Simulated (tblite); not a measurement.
## C5H10GeSi: relaxed scan

C5H10GeSi, computed with GFN2-xTB relaxed scan under a harmonic restraint, gas phase (tblite 0.8.0).

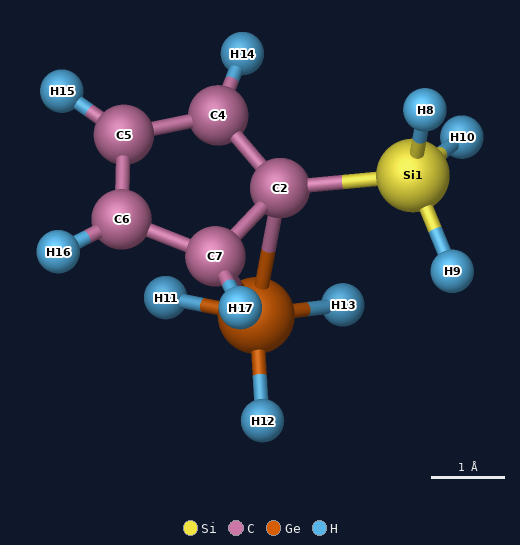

*The input geometry (ball-and-stick view, seen at a tilt; atoms are numbered from 1 in the order of the input). Sticks mark near contacts.*

Bond lengths as drawn: C–C 1.38 to 1.48 Å, C–Ge 2.20 to 2.21 Å, C–H 1.08 Å, C–Si 1.88 Å, Ge–H 1.50 to 1.52 Å and H–Si 1.47 Å.

## Input file
```
{"job": {"xc": "GFN2-xTB", "basis": "xTB", "coordinate": [["d", [2, 1], 1], ["d", [2, 6], -1]], "kind": "drive"}, "charge": 0, "multiplicity": 1}
Si     0.455294     1.840699    -1.312973
C     -0.171136     0.342075    -0.374096
Ge     1.532357    -0.727187     0.506510
C     -1.034989    -0.659700    -0.871632
C     -1.704321    -1.258010     0.181337
C     -1.301788    -0.672278     1.377165
C     -0.334733     0.293536     1.094306
H     -0.675050     2.743713    -1.547620
H      1.470619     2.520950    -0.495406
H      1.044019     1.405310    -2.583792
H      1.129265    -2.160849     0.643322
H      2.357928    -0.283643     1.699309
H      2.516219    -0.602837    -0.650015
H     -1.166838    -0.885366    -1.915621
H     -2.429825    -2.048339     0.091991
H     -1.662561    -0.925906     2.358259
H     -0.050693     1.100904     1.750824
```

The first line tells a small driver script what to run in tblite; the rest is the geometry in Å.

Launch command:
```bash
OMP_NUM_THREADS=1 python <driver script> task.json out
```

## Output
```
point  coordinate     E/eV
  0      0.119     -527.74781
  1      0.244     -527.82233
  2      0.354     -527.90567
  3      0.462     -527.99285
  4      0.561     -528.05373
  5      0.662     -528.09594
  6      0.762     -528.11935
  7      0.861     -528.12167
```

## Key numbers

| quantity | value |
| --- | --- |
| outcome | converged |
| hardware | 1 CPU thread, shared host |
| wall time | 1.5 s |
| peak memory | 0.19 GiB |

Hardware used: one thread of Arm Neoverse V2. The machine was shared with other jobs.
